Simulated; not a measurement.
# How the atoms of InGaSbAs vibrate

InGaSbAs in the orthorhombic space group Pmm2, a = 4.238 Å, b = 4.273 Å and c = 6.073 Å. Drawn are two of the zone-centre modes. The arrows give direction and relative size of each atom's displacement. Modes computed with LDA by linear response, at the computed lattice constants.

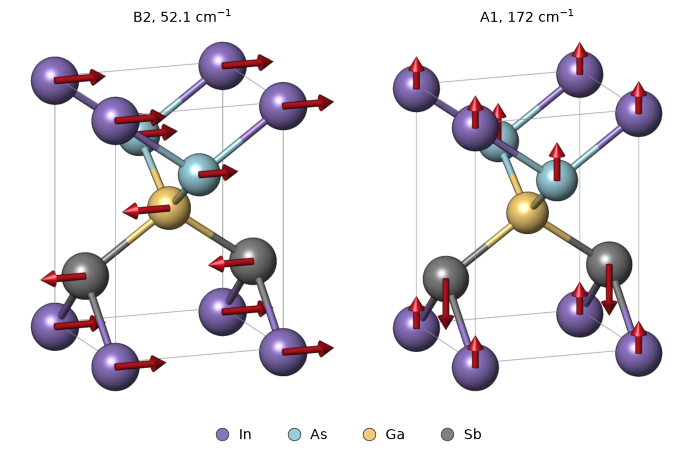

- The B2 mode at 52.1 cm⁻¹: In has 37 % of the kinetic energy.
- The A1 mode at 172 cm⁻¹: Sb has 58 % of the kinetic energy.

This is a hypothetical crystal: its structure was drawn up for calculations, not measured.

Run time: 66 s on 8 threads of Arm Neoverse N1, shared host (DFPT phonons, LDA, InGaSbAs, 4 atoms, k-mesh 8×8×5, cutoff 420 eV).
